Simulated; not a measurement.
# How the conductance of Os/LiF/Al changes with thickness

How fast does the current through Os/LiF/Al fall with each added layer? The lower electrode is Os hcp(0001), the upper one Al fcc(111); the barrier is LiF rock salt(111) (F and F faces). In the first transport cell, after relaxation, the nearest pair of electrode and barrier is Os–F at 2.11 Å, along the normal, at the lower face and Al–F at 1.87 Å, along the normal, at the upper one. All share a net of side 2.75 Å, which strains the lower electrode by +0.0 %, the upper one by -3.7 % and the barrier by -4.5 %, against typed lattice constants near PBE's. The first steps treat the bulk electrodes alone.

Program: an electronic-structure code. Level of theory: PBE DFT, plane waves, PAW files, in the first sound run; inputs show where later runs differ. Results are calculated unless marked as measured.

### 1. The structure

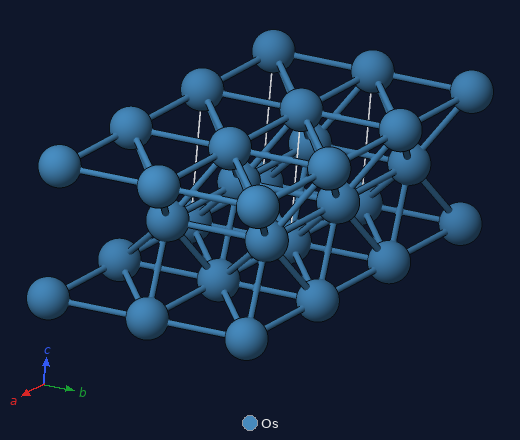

The starting structure, seen from a free direction (osmium blue). 3×2×1 cells are drawn. Some periodic images of atoms are drawn too.

### 2. Layer spacing of the electrode, 2 atoms, electrode Os hcp(0001)

The electrode is held to the junction's net and relaxed along the normal; its spacing is used for the ideal lead layers.

File input.yaml:

```yaml
crystal:
  lattice:
    - [2.75, 0.0, 0.0]
    - [-1.375, 2.3815698604, 0.0]
    - [0.0, 0.0, 4.35]
  atoms:
    - { symbol: Os, position: [0.0, 0.0, 0.0] }
    - { symbol: Os, position: [0.3333333333, 0.6666666667, 0.5] }
kpoints:
  mp_grid: { grid: [18, 18, 7] }
scf:
  occupations: { method: fermi_dirac, width: 0.1 }
  max_iter: 150
hamiltonian:
  xc: pbe
relax:
  f_tol: 0.01
  max_steps: 40
  cell: { fix: [a, b, angles] }
```

Started as:

```console
dft run input.yaml --threads 4 --pin off --max-ram 12288MiB --backend cpu --events-out ev --progress --plain --runs-dir out
```

Numbers of over 12 decimals in the logs are rounded to 6 here.

The log of the run:

```text
Engine: dft, aarch64-unknown-linux-gnu
Pseudopotentials: kind: paw
Pseudopotential: Os, paw, valence charge 16, recommended cutoff 420 eV (normal), Os.paw
Functional definition: PBE
  parameter kappa = 0.804
  parameter beta = 0.066725
  exchange = pbe_x(kappa = kappa, mu = beta*pi^2/3)
  correlation = pbe_c(beta = beta)
Crystal: 2 atoms, lattice volume = 28.490 Å³
Basis set: ecut = 420 eV, 573 PW (Γ), exchange–correlation on 40×40×60 points (8 copies of the dense FFT grid, shifted against one another)
Bands: 20, of which v1, the nominal top of the filled ones, is band 16 counted from 1 (15 counted from 0)
Symmetry: 24 space group operations
Space group: P63/mmc (ITA 194), of the structure as read, at distance tolerance 3.1e-5 Å
k-points: 148 of 2268
Non-local potential: Os, projectors of the file, l = 0: 3, l = 1: 2, l = 2: 2, l = 3: 1
PAW form: soft (Blöchl's): semilocal exchange-correlation on the pseudo side does not see the compensation charge
PAW one-centre angular grid: Os, 590 points (default); XC on 64 Gauss nodes
Initial density: superposition of atomic densities (neutral atoms: chi_scale 0, normalization atom), corrected by the library's trained network
Initial wavefunctions: pseudopotential atomic-orbital guess
Functional: x = pbe(κ = 0.804, μ = 0.219515), c = pbe(β = 0.066725)
SCF iter   1: F=—  HF=-22769.108545 eV  |F-HF|=—  |Δ(HF+E_count)|=         —  Δρ=9.17e-3  dr2=8.54e-3  ethr=1.77e-3  ⟨swp⟩=4.6  Hψ=11513  notcnv=0
preconditioner: auto → none  [metal: Δε(μ)=0.039 eV  Ē_g=6.710 eV  σ=0.100 eV  W_gap=0.10  n_scr=8 (ndim 8)  ℏωp=27.8 eV  f_vac=0.000  D(μ)=1.34/eV (n_scr^D=10)  sad-step TF]
SCF iter   2: F=—  HF=-22769.111787 eV  |F-HF|=—  |Δ(HF+E_count)|=   3.24e-3  Δρ=5.38e-3  dr2=2.90e-3  ethr=2.67e-5  ⟨swp⟩=1.9  Hψ=5030  notcnv=0
SCF iter   3: F=—  HF=-22769.113310 eV  |F-HF|=—  |Δ(HF+E_count)|=   1.52e-3  Δρ=2.40e-4  dr2=8.39e-6  ethr=9.07e-6  ⟨swp⟩=2.0  Hψ=4162  notcnv=0
SCF iter   4: F=—  HF=-22769.113288 eV  |F-HF|=—  |Δ(HF+E_count)|=   2.23e-5  Δρ=4.52e-5  dr2=2.98e-7  ethr=2.62e-8  ⟨swp⟩=2.1  Hψ=4267  notcnv=0
iter 5 did not close the SCF: its close was put off for the readings that it lacked (scf_convergence_deferred on its scf_iter line)
SCF iter   5: F=-22769.113288 eV  HF=-22769.113288 eV  |F-HF|=1.06e-9  |Δ(HF+E_count)|=   1.42e-8  Δρ=5.74e-6  dr2=4.63e-9  ethr=9.31e-10  ⟨swp⟩=2.1  Hψ=4318  notcnv=0
SCF iter   6: F=-22769.113288 eV  HF=-22769.113288 eV  |F-HF|=1.24e-10  |Δ(HF+E_count)|=  1.46e-10  Δρ=1.33e-6  dr2=2.54e-10  ethr=1.45e-11  ⟨swp⟩=1.1  Hψ=9469  notcnv=0
SCF 1 converged in 6 iterations: F = -22769.113288 eV  dr2 = 2.54e-10
  greatest PAW one-centre occupation: 1.000 electrons in one spin orbital (limit 2), on the Os atom at site 1 (counted from 0), in its partial waves of l = 0
relax step   1: F+E_penalty+E_count = -22769.11328757 eV  Δ(F+E_penalty+E_count) = +0.000e0 eV  max|allowed force component| = 6.939e-17 eV/Å  Δτ_max = 0.0000 Å  P = +1.026 GPa  Ω = 28.490 Å³  fix = [a, b, alpha, beta, gamma]  reactions: a +1.319, b +1.319 GPa  (6 SCF iters, dr2 threshold 1.00e-7 eV, accepted)
Crystal: 2 atoms, lattice volume = 28.531 Å³
Initial density: handed on by an earlier stage of this run
Initial wavefunctions: those handed on with the density
iter 1 solved again at ethr=6.06e-9 eV; its pass at ethr=3.10e-3 eV (dr2=1.94e-6 eV) is discarded
SCF iter   1: F=—  HF=-22769.113249 eV  |F-HF|=—  |Δ(HF+E_count)|=         —  Δρ=1.42e-4  dr2=4.22e-6  ethr=6.06e-9  ⟨swp⟩=3.0  Hψ=16198  notcnv=0
preconditioner: auto → none  [metal: Δε(μ)=0.035 eV  Ē_g=6.683 eV  σ=0.100 eV  W_gap=0.09  n_scr=8 (ndim 8)  ℏωp=27.8 eV  f_vac=0.000  D(μ)=1.34/eV (n_scr^D=10)]
SCF iter   2: F=—  HF=-22769.113225 eV  |F-HF|=—  |Δ(HF+E_count)|=   2.39e-5  Δρ=5.79e-5  dr2=4.49e-7  ethr=6.06e-9  ⟨swp⟩=2.2  Hψ=4309  notcnv=0
iter 3 did not close the SCF: its close was put off for the readings that it lacked (scf_convergence_deferred on its scf_iter line)
SCF iter   3: F=-22769.113225 eV  HF=-22769.113225 eV  |F-HF|=5.97e-9  |Δ(HF+E_count)|=   2.25e-8  Δρ=1.21e-5  dr2=1.28e-8  ethr=1.40e-9  ⟨swp⟩=2.1  Hψ=3810  notcnv=0
iter 4 did not close the SCF: its close was put off for the readings that it lacked (scf_convergence_deferred on its scf_iter line)
SCF iter   4: F=-22769.113225 eV  HF=-22769.113225 eV  |F-HF|=7.28e-12  |Δ(HF+E_count)|=   6.62e-9  Δρ=9.89e-7  dr2=7.78e-11  ethr=4.01e-11  ⟨swp⟩=2.1  Hψ=4596  notcnv=0
iter 5 did not close the SCF: its close was put off for the readings that it lacked (scf_convergence_deferred on its scf_iter line)
SCF iter   5: F=-22769.113225 eV  HF=-22769.113225 eV  |F-HF|=1.09e-11  |Δ(HF+E_count)|=  1.82e-11  Δρ=1.77e-7  dr2=6.29e-12  ethr=1.00e-12  ⟨swp⟩=1.5  Hψ=3573  notcnv=0
SCF iter   6: F=-22769.113225 eV  HF=-22769.113225 eV  |F-HF|=3.64e-12  |Δ(HF+E_count)|=  7.28e-12  Δρ=2.60e-8  dr2=7.75e-14  ethr=1.00e-12  ⟨swp⟩=1.0  Hψ=6512  notcnv=0
SCF 2 converged in 6 iterations: F = -22769.113225 eV  dr2 = 7.75e-14
relax step   2: F+E_penalty+E_count = -22769.11322481 eV  Δ(F+E_penalty+E_count) = +6.276e-5 eV  max|allowed force component| = 5.089e-17 eV/Å  Δτ_max = 0.0000 Å  P = +0.418 GPa  Ω = 28.531 Å³  energy of the carried Pulay correction = -2.394e-5 eV  fix = [a, b, alpha, beta, gamma]  (6 SCF iters, dr2 threshold 2.00e-7 eV, rejected (line search))
Crystal: 2 atoms, lattice volume = 28.505 Å³
iter 1 solved again at ethr=2.39e-9 eV; its pass at ethr=3.10e-3 eV (dr2=7.65e-7 eV) is discarded
SCF iter   1: F=—  HF=-22769.113323 eV  |F-HF|=—  |Δ(HF+E_count)|=         —  Δρ=8.93e-5  dr2=1.66e-6  ethr=2.39e-9  ⟨swp⟩=3.0  Hψ=16197  notcnv=0
preconditioner: auto → none  [metal: Δε(μ)=0.038 eV  Ē_g=6.692 eV  σ=0.100 eV  W_gap=0.09  n_scr=8 (ndim 8)  ℏωp=27.8 eV  f_vac=0.000  D(μ)=1.34/eV (n_scr^D=10)]
SCF iter   2: F=—  HF=-22769.113300 eV  |F-HF|=—  |Δ(HF+E_count)|=   2.34e-5  Δρ=3.62e-5  dr2=1.77e-7  ethr=2.39e-9  ⟨swp⟩=2.3  Hψ=4465  notcnv=0
SCF iter   3: F=—  HF=-22769.113300 eV  |F-HF|=—  |Δ(HF+E_count)|=   7.65e-9  Δρ=7.49e-6  dr2=4.92e-9  ethr=5.54e-10  ⟨swp⟩=2.1  Hψ=3868  notcnv=0
SCF iter   4: F=—  HF=-22769.113300 eV  |F-HF|=—  |Δ(HF+E_count)|=   2.50e-9  Δρ=6.06e-7  dr2=2.73e-11  ethr=1.54e-11  ⟨swp⟩=2.1  Hψ=4609  notcnv=0
iter 5 did not close the SCF: its close was put off for the readings that it lacked (scf_convergence_deferred on its scf_iter line)
SCF iter   5: F=-22769.113300 eV  HF=-22769.113300 eV  |F-HF|=3.64e-12  |Δ(HF+E_count)|=  1.82e-11  Δρ=9.72e-8  dr2=1.92e-12  ethr=1.00e-12  ⟨swp⟩=1.0  Hψ=2960  notcnv=0
iter 6 did not close the SCF: its close was put off for the readings that it lacked (scf_convergence_deferred on its scf_iter line)
SCF iter   6: F=-22769.113300 eV  HF=-22769.113300 eV  |F-HF|=3.64e-12  |Δ(HF+E_count)|=  7.28e-12  Δρ=1.72e-8  dr2=4.12e-14  ethr=1.00e-12  ⟨swp⟩=1.0  Hψ=2960  notcnv=0
iter 7 did not close the SCF: its close was put off for the readings that it lacked (scf_convergence_deferred on its scf_iter line)
SCF iter   7: F=-22769.113300 eV  HF=-22769.113300 eV  |F-HF|=7.28e-12  |Δ(HF+E_count)|=  1.09e-11  Δρ=3.50e-9  dr2=3.04e-15  ethr=1.00e-12  ⟨swp⟩=1.0  Hψ=2960  notcnv=0
iter 8 did not close the SCF: its close was put off for the readings that it lacked (scf_convergence_deferred on its scf_iter line)
SCF iter   8: F=-22769.113300 eV  HF=-22769.113300 eV  |F-HF|=1.46e-11  |Δ(HF+E_count)|=  1.09e-11  Δρ=7.36e-10  dr2=1.45e-16  ethr=1.00e-12  ⟨swp⟩=1.0  Hψ=2960  notcnv=0
SCF iter   9: F=-22769.113300 eV  HF=-22769.113300 eV  |F-HF|=0.00e0  |Δ(HF+E_count)|=  1.09e-11  Δρ=1.84e-10  dr2=8.62e-18  ethr=1.00e-12  ⟨swp⟩=2.0  Hψ=7299  notcnv=0
SCF 3 converged in 9 iterations: F = -22769.113300 eV  dr2 = 8.62e-18
relax step   3: F+E_penalty+E_count = -22769.11329991 eV  Δ(F+E_penalty+E_count) = -1.234e-5 eV  max|allowed force component| = 1.018e-16 eV/Å  Δτ_max = 0.0000 Å  P = +0.798 GPa  Ω = 28.505 Å³  energy of the carried Pulay correction = -8.957e-6 eV  fix = [a, b, alpha, beta, gamma]  reactions: a +1.198, b +1.198 GPa  (9 SCF iters, accepted)
Initial wavefunctions: pseudopotential atomic-orbital guess (no wavefunctions were taken with the density)
iter 1 solved again at ethr=7.65e-9 eV; its pass at ethr=3.10e-3 eV (dr2=2.45e-6 eV) is discarded
SCF iter   1: F=—  HF=-22769.113332 eV  |F-HF|=—  |Δ(HF+E_count)|=         —  Δρ=2.39e-6  dr2=2.64e-10  ethr=7.65e-9  ⟨swp⟩=3.2  Hψ=20646  notcnv=0
preconditioner: auto → none  [metal: Δε(μ)=0.038 eV  Ē_g=6.691 eV  σ=0.100 eV  W_gap=0.09  n_scr=8 (ndim 8)  ℏωp=27.8 eV  f_vac=0.000  D(μ)=1.34/eV (n_scr^D=10)]
SCF iter   2: F=—  HF=-22769.113309 eV  |F-HF|=—  |Δ(HF+E_count)|=   2.30e-5  Δρ=9.04e-7  dr2=3.41e-11  ethr=1.00e-12  ⟨swp⟩=3.0  Hψ=6221  notcnv=0
iter 3 did not close the SCF: its close was put off for the readings that it lacked (scf_convergence_deferred on its scf_iter line)
SCF iter   3: F=-22769.113309 eV  HF=-22769.113309 eV  |F-HF|=7.28e-12  |Δ(HF+E_count)|=  1.09e-11  Δρ=2.28e-7  dr2=2.22e-12  ethr=1.00e-12  ⟨swp⟩=1.0  Hψ=2960  notcnv=0
iter 4 did not close the SCF: its close was put off for the readings that it lacked (scf_convergence_deferred on its scf_iter line)
SCF iter   4: F=-22769.113309 eV  HF=-22769.113309 eV  |F-HF|=1.82e-11  |Δ(HF+E_count)|=  7.28e-12  Δρ=4.60e-8  dr2=1.10e-13  ethr=1.00e-12  ⟨swp⟩=1.0  Hψ=2960  notcnv=0
iter 5 did not close the SCF: its close was put off for the readings that it lacked (scf_convergence_deferred on its scf_iter line)
SCF iter   5: F=-22769.113309 eV  HF=-22769.113309 eV  |F-HF|=7.28e-12  |Δ(HF+E_count)|=  3.64e-12  Δρ=7.96e-9  dr2=8.77e-15  ethr=1.00e-12  ⟨swp⟩=1.0  Hψ=2960  notcnv=0
iter 6 did not close the SCF: its close was put off for the readings that it lacked (scf_convergence_deferred on its scf_iter line)
SCF iter   6: F=-22769.113309 eV  HF=-22769.113309 eV  |F-HF|=7.28e-12  |Δ(HF+E_count)|=  7.28e-12  Δρ=1.71e-9  dr2=3.12e-16  ethr=1.00e-12  ⟨swp⟩=1.0  Hψ=2960  notcnv=0
SCF iter   7: F=-22769.113309 eV  HF=-22769.113309 eV  |F-HF|=3.64e-12  |Δ(HF+E_count)|=    0.00e0  Δρ=4.66e-10  dr2=1.29e-17  ethr=1.00e-12  ⟨swp⟩=1.9  Hψ=6987  notcnv=0
SCF 4 converged in 7 iterations: F = -22769.113309 eV  dr2 = 1.29e-17
relax step   4: F+E_penalty+E_count = -22769.11330877 eV  Δ(F+E_penalty+E_count) = -8.855e-6 eV  max|allowed force component| = 1.018e-16 eV/Å  Δτ_max = 0.0000 Å  P = +0.798 GPa  Ω = 28.505 Å³  fix = [a, b, alpha, beta, gamma]  reactions: a +1.197, b +1.197 GPa  stress off target by 2.20e-3 GPa on what of the cell is left free  SCF on the basis re-selected at this cell (its energy is not comparable with the rows above)  (7 SCF iters)
basis re-selected at this cell: Δ(F+E_penalty+E_count) = -8.855e-6 eV, ΔP = -0.001 GPa vs the last step (what re-selecting the basis moved, of the pressure what is left beyond the Pulay correction that the steps carried, after the strain that the cell walked since its last selection, with what the two solves' SCF thresholds leave and, on support functions, any second-order correction that the steps lacked; it is no m [...]
SCF converged after 7 iterations
Free energy (F): -22769.113309 eV
Harris-Foulkes:  -22769.113309 eV  (|F-HF|=3.64e-12)
Internal energy: -22769.069987 eV  (E = F + TS)
E sigma→0 (E₀):  -22769.091648 eV
Entropy (-TS):   -0.043322 eV (-21.661 meV/atom)
Fermi energy:    25.468979 eV
--- Per-component energies (eV) ---
  E_band       = -146.216692
  E_kinetic    = 1123.200815
  E_local      = -1603.113594  (includes V_loc(G=0)·N_el)
  E_nonlocal   = -4.074113
  E_hartree    = 662.327791
  E_xc         = -533.426208
  E_vxc        = -568.146090  (∫ρ·V_xc dr)
  E_paw        = -18023.426234  (= ΣΔE_a)
  E_vpaw       = -418.739104  (= ΣTr[D̂ρ^β])
  E_aug_tail   = -0.000188  (compensation charges beyond the density's cutoff)
  E_ewald      = -4390.558256
  E_smearing   = -0.043322  (= −TS)
  E_closure    = 0.000000  (closes the sum)
  Σ components = -22769.113309   (vs F -22769.113309, Δ=0.00e0)
--- Forces (eV/Å), atoms counted from 1 ---
  atom   1  Os    -0.00000000     0.00000000     0.00000000
  atom   2  Os     0.00000000    -0.00000000     0.00000000
  max |Σ_I F_I| component: 1.85e-17 eV/Å
--- Stress (GPa, compression-positive) ---
        1.197367      -0.000000       0.000000
        0.000000       1.197367       0.000000
        0.000000       0.000000      -0.002196
  P = ⅓ Tr σ = 0.7975 GPa (7.975 kbar)
--- Relaxed structure (3 steps of the walk, 2 accepted, 1 SCFs on fresh bases) ---
  F+E_penalty+E_count = -22769.11330877 eV   max|allowed force component| = 1.018e-16 eV/Å   (the final SCF, on the basis selected at the relaxed cell)
  cell:  # Å, volume = 28.5051 Å³
    - [2.750000, 0, 0.0]
    - [-1.375000, 2.381570, 0.0]
    - [0.0, 0.0, 4.352375]
  atoms:
    - { symbol: Os, position: [9.251858539620026e-18, -5.0885221963063406e-17, 0.0] }
    - { symbol: Os, position: [0.333333, 0.666667, 0.5] }
```

Wall time 3.2 s (4 threads of Arm Neoverse V2, shared host); peak memory 0.36 GiB; 12 s of CPU time.

Little changed from the start: no atom moved by 0.005 Å and no cell edge by 0.1 %.

This step gave:

```
free energy  : -22769.1133 eV
Fermi energy : 25.47 eV
pressure     : 0.7975 GPa
```

[end of part 1 of 5]

[Logs are printed without paths, hosts, clocks, repeated set-up lines and the standing remarks that a program may print on its own settings, such as how far it seeks lower states.]

[Hosts, paths, dates, database ids (printed as entryN), source tags and the programs' standing remarks are cut or masked in the printed files.]
